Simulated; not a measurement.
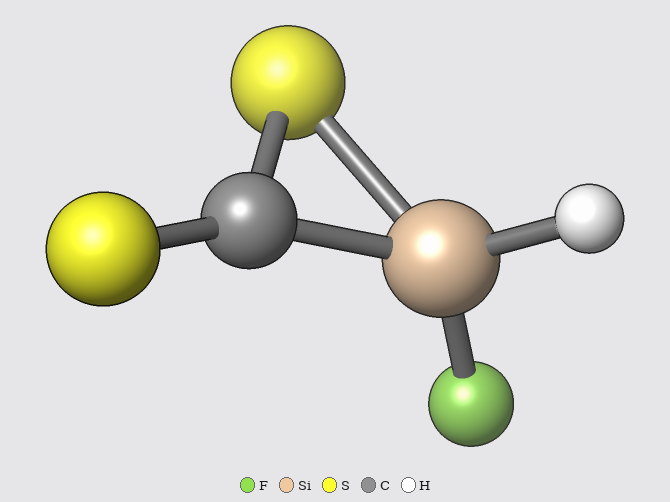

Ball-and-stick drawing of a structure.

The geometry was computed by an optimisation with PBE0-D4/def2-TZVP.

What does the picture show?

The molecule is CHFS2Si. SMILES: `F[Si@H]1SC1=S`. Independent rings (smallest set): 1 of 3 members. Among its groups: Si–H bond. This geometry has C1 symmetry.

The parts below concern this one geometry. Atoms keep their numbers from picture to picture.

**Dipole moment**

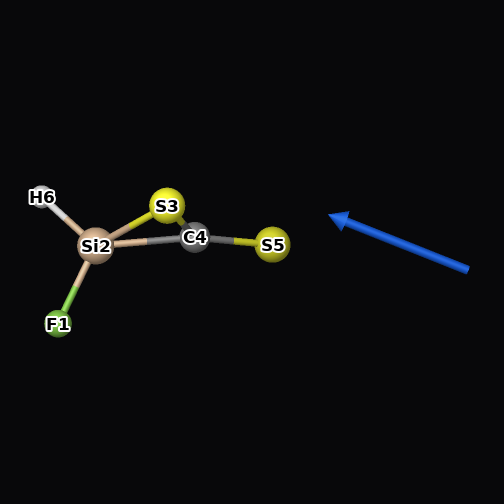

The arrow beside the molecule shows the direction of the dipole moment, from the negative to the positive end (its length means nothing). Method: RKS r2SCAN-D4/def2-TZVPP.

> Estimate the dipole moment.

2.26 D; it points from the side of S5 to the side of H6 (the outermost atoms at the two ends).

**Vibrations**

Harmonic vibrations computed with RKS PBE0-D4/def2-TZVP at a stationary point of the same level.

> How many vibrational modes are there, and where do they lie?

12 modes: 136, 229, 267, 403, 416, 559, 604, 677, 823, 935, 1281, 2292 cm⁻¹.

**Levels of theory compared**

Program: an electronic-structure code.

Tabulate HOMO energy (eV) at these levels: B3LYP-D4/def2-TZVPP; B97M-V/def2-TZVPP; BHLYP-D4/def2-TZVPP; BLYP-D4/def2-TZVPP; CAM-B3LYP-D4/def2-TZVPP; PBE-D4/def2-TZVPP; PBE0-D4/def2-SVP; r2SCAN-D4/def2-TZVPP; r2SCAN0-D4/def2-TZVPP; ωB97M-V/def2-QZVPP; ωB97M-V/def2-SVP.

```csv
level,HOMO energy (eV)
B3LYP-D4/def2-TZVPP,−6.29
B97M-V/def2-TZVPP,−5.66
BHLYP-D4/def2-TZVPP,−7.51
BLYP-D4/def2-TZVPP,−5.23
CAM-B3LYP-D4/def2-TZVPP,−7.76
PBE-D4/def2-TZVPP,−5.40
PBE0-D4/def2-SVP,−6.42
r2SCAN-D4/def2-TZVPP,−5.61
r2SCAN0-D4/def2-TZVPP,−6.66
ωB97M-V/def2-QZVPP,−8.61
ωB97M-V/def2-SVP,−8.42
```

Cost: 13 timed runs behind this (inputs of 6 atoms) needed 1.6 s to 2.3 min of wall time each (median 6.5 s), on 2 threads of Intel Xeon Platinum 8259CL. Of these: PBE0-D4/def2-SVP single point, 1.6 s; PBE-D4/def2-TZVPP single point, 3.1 s; r2SCAN-D4/def2-TZVPP single point, 6 s; B3LYP-D4/def2-TZVPP single point, 7 s; wB97M-V/def2-QZVPP single point, 25 s; PBE0-D4/def2-TZVP vibrational analysis, 2.3 min. Each time covers all that its run computed. The hosts were shared, and the program was a development build.
